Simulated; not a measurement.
**Run report: AlNH$_{4}$O$_{2}$, geometry relaxation**

System: AlNH$_{4}$O$_{2}$.
Method: HF/6-31+G*, RHF, sfX2C.

The run did not end well. The atoms were displaced at random from an optimised geometry.

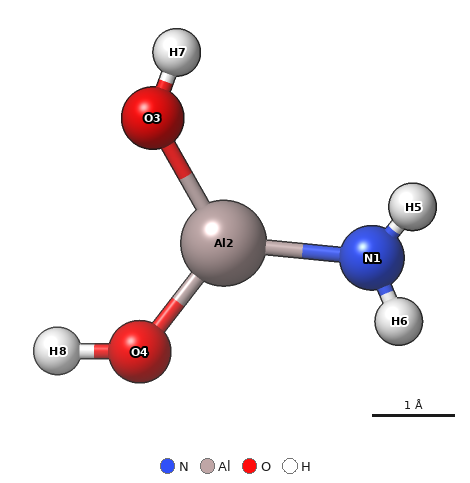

Fig. 1: The input geometry (ball-and-stick view, seen on its broad side; atoms are numbered from 1 in the order of the input). Sticks mark near contacts. Bond lengths as drawn: Al–N 1.83 Å, Al–O 1.68 to 1.78 Å, H–N 0.82 to 0.85 Å and H–O 0.86 to 1.02 Å.

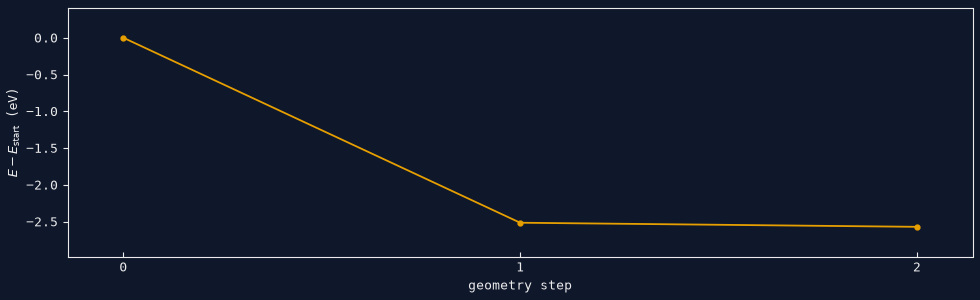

Fig. 2: Progress of the relaxation, step by step (the first geometry is step 0 here and step 1 in the log).

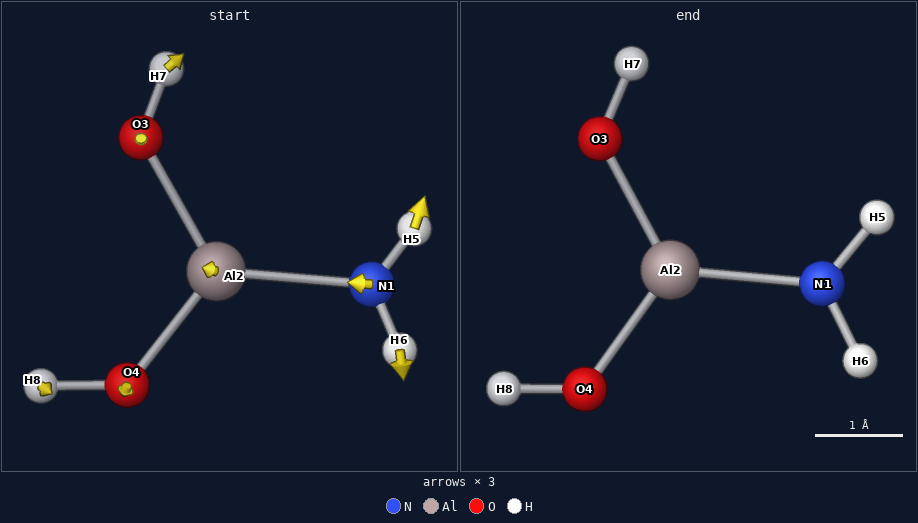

Fig. 3: Before (left) and after (right) the relaxation, at one scale (ball-and-stick view, seen on its broad side). The yellow arrows give the displacements, magnified 3 times. The relaxation stopped without meeting its thresholds, so the last structure isn't shown to be converged. The atom that moves furthest after the best rigid fit is H5 (0.14 Å). By element the largest moves are H 0.14 Å, N 0.10 Å, Al 0.07 Å, O 0.07 Å. Among the contacts that change: N1–H5 0.823 → 1.002 Å, N1–H6 0.849 → 1.003 Å, O3–H7 0.857 → 0.947 Å, O4–H8 1.017 → 0.946 Å. Among the angles that change: O3–Al2–O4 112.5° → 116.2°, H5–N1–H6 116.6° → 113.5°, Al2–N1–H6 118.7° → 121.8°. Over 2 geometry steps the energy falls by 2.571 eV. Largest force component: 17 eV/Å at the start, 0.74 eV/Å at the end. (Atoms are counted from 1 in the order of the input.)

The input and output of the run follow.

## The input
```yaml
crystal:
  periodic: [false, false, false]
  atoms:
    - symbol: "N"
      position_ang: [-0.495505, 1.550135, 0.222023]
    - symbol: Al
      position_ang: [-0.027072, -0.215879, 0.114773]
    - symbol: O
      position_ang: [1.539370, -0.791496, -0.509289]
    - symbol: O
      position_ang: [-1.166320, -1.447488, 0.224276]
    - symbol: H
      position_ang: [0.000165, 2.160826, -0.019047]
    - symbol: H
      position_ang: [-1.311552, 1.748165, 0.344292]
    - symbol: H
      position_ang: [2.276866, -0.369061, -0.616706]
    - symbol: H
      position_ang: [-0.984154, -2.447729, 0.226747]
basis:
  gaussian:
    orbitals: 6-31+G_st_.json
total_charge: 0
relax:
  max_steps: 3
  f_tol: 0.0001
hamiltonian:
  xc: hf
  pseudopotentials: {relativity: scalar}
```

Launched with:
```bash
dft run molecule.yaml --threads 1 --pin off --max-ram 2610MiB --events-out events.jsonl --progress --plain --runs-dir runs
```

## Output
```
The last accepted step is kept in runs//last_step.txt (removed where the run ends without a failure and the disk answers)
Functional definition: HF
  name "HF"
  exchange = exact_x
  correlation = 0
871 factors; integrals over basis functions are off by at most 2.9e-4 eV
mean field evaluation 1: about -12210.7331 eV, gradient 6.1e1 eV
mean field evaluation 2: about -12210.7680 eV, gradient 6.1e1 eV
mean field evaluation 4: about -12217.4043 eV, gradient 3.3e0 eV
mean field evaluation 8: about -12217.4535 eV, gradient 9.5e-2 eV
mean field -12217.45353418 eV, -448.9831360937 hartree, gradient 1.4e-5 eV, S^2 0.000000; 0 other end points of the search recorded, 0 dependent functions left out
the calculation of the forces begins
reference -12217.45353418 eV, -448.9831360937 hartree; 20, 20 occupied and 68, 68 virtual orbitals, 871 factors
relax step   1: F+E_penalty+E_count = -12217.45353418 eV  Δ(F+E_penalty+E_count) = +0.000e0 eV  max|allowed force component| = 1.671e1 eV/Å  Δτ_max = 0.0000 Å  (35 SCF iters, accepted)
these checks for a lower state are left out or cut short: starts, cluster_reference, orbital_swaps, neighbouring_geometries, increment
871 factors; integrals over basis functions are off by at most 2.7e-4 eV
mean field evaluation 16: about -12219.9689 eV, gradient 1.6e-3 eV
mean field -12219.96893763 eV, -449.0755754654 hartree, gradient 3.2e-5 eV, S^2 0.000000; 0 other end points of the search recorded, 0 dependent functions left out
the calculation of the forces begins
reference -12219.96893763 eV, -449.0755754654 hartree; 20, 20 occupied and 68, 68 virtual orbitals, 871 factors
relax step   2: F+E_penalty+E_count = -12219.96893763 eV  Δ(F+E_penalty+E_count) = -2.515e0 eV  max|allowed force component| = 1.792e0 eV/Å  Δτ_max = 0.1963 Å  (31 SCF iters, accepted)
these checks for a lower state are left out or cut short: starts, cluster_reference, orbital_swaps, neighbouring_geometries, increment
871 factors; integrals over basis functions are off by at most 2.8e-4 eV
mean field -12220.02475607 eV, -449.0776267555 hartree, gradient 2.5e-5 eV, S^2 0.000000; 0 other end points of the search recorded, 0 dependent functions left out
the calculation of the forces begins
reference -12220.02475607 eV, -449.0776267555 hartree; 20, 20 occupied and 68, 68 virtual orbitals, 871 factors
relax step   3: F+E_penalty+E_count = -12220.02475607 eV  Δ(F+E_penalty+E_count) = -5.582e-2 eV  max|allowed force component| = 7.391e-1 eV/Å  Δτ_max = 0.1523 Å  (32 SCF iters, accepted)
this run last wrote the structure of step 3 to runs//last_step.txt
Error: geometry relaxation did not converge after 3 steps: max|allowed force component| = 7.39e-1 eV/Å (threshold 1.0e-4). Raise `relax.max_steps` over both its present limit and 3, loosen `relax.f_tol`, or start from a geometry closer to equilibrium. Where this run's directory can be resumed (`checkpoint.write`), a resume goes on for up to `relax.max_steps` more
```

## Trajectory as extended XYZ (Å, eV, eV/Å), 3 frames, from step=1 to step=3
```
8
Properties=species:S:1:pos:R:3:forces:R:3 step=1 energy=-12217.45353
N    -0.4955    1.5501    0.2220    2.7158 -16.7065   2.8418
Al   -0.0271   -0.2159    0.1148    1.5868   0.4471  -1.4421
O     1.5394   -0.7915   -0.5093   -7.7859  -2.8005   1.8702
O    -1.1663   -1.4475    0.2243    0.1525  -3.3698   0.4381
H     0.0002    2.1608   -0.0190    9.5193  12.0896  -4.5883
H    -1.3116    1.7482    0.3443  -11.9113   3.2597   1.8611
H     2.2769   -0.3691   -0.6167    6.2076   3.6208  -0.9072
H    -0.9842   -2.4477    0.2267   -0.4848   3.4596  -0.0736
8
Properties=species:S:1:pos:R:3:forces:R:3 step=2 energy=-12219.96894
N    -0.4899    1.4846    0.1895    0.3427  -1.7919  -0.3387
Al   -0.0685   -0.2468   -0.0746    1.1874  -0.1067   0.2259
O     1.5404   -0.8097   -0.4806   -1.5084   0.2953   0.2356
O    -1.1884   -1.4789    0.2710    0.0957  -0.3922  -0.1322
H     0.1144    2.2369   -0.0350   -0.1013   0.4929   0.0303
H    -1.4140    1.7407    0.4458   -0.1399   0.5012   0.0504
H     2.3352   -0.3223   -0.5869    0.2081   0.2423  -0.0448
H    -0.9975   -2.4170    0.2578   -0.0845   0.7591  -0.0264
8
Properties=species:S:1:pos:R:3:forces:R:3 step=3 energy=-12220.02476
N    -0.4844    1.4584    0.1738    0.1876  -0.7391   0.0582
Al   -0.0159   -0.2660    0.0670    0.3425  -0.0665  -0.6940
O     1.5388   -0.7978   -0.4702   -0.4757   0.3905   0.3756
O    -1.1966   -1.4772    0.2734    0.1869   0.2446   0.1599
H     0.1160    2.2268   -0.0552   -0.3184  -0.0209   0.1341
H    -1.4152    1.7385    0.4202    0.2919   0.1975  -0.0767
H     2.3218   -0.2888   -0.6301   -0.2354  -0.0861   0.0518
H    -1.0328   -2.4063    0.2081    0.0205   0.0799  -0.0089
```

## What the run reported

- outcome: not converged
- hardware: 1 thread of AMD EPYC (Zen 4), 64 GiB of memory available, shared host
- wall time: 3.6 s
- peak memory: 0.17 GiB

Some settings of this run were drawn to be unusual or wrong (walk_max_steps set to 3 (from default)). The run did not converge: “geometry relaxation did not converge after 3 steps: max|allowed force component| = 7.39e-1 eV/Å (threshold 1.0e-4). Raise `relax.max_steps` over both its present limit and 3, loosen `relax.f_tol`, or start from a geometry closer to equilibrium …” Its last values are not results.
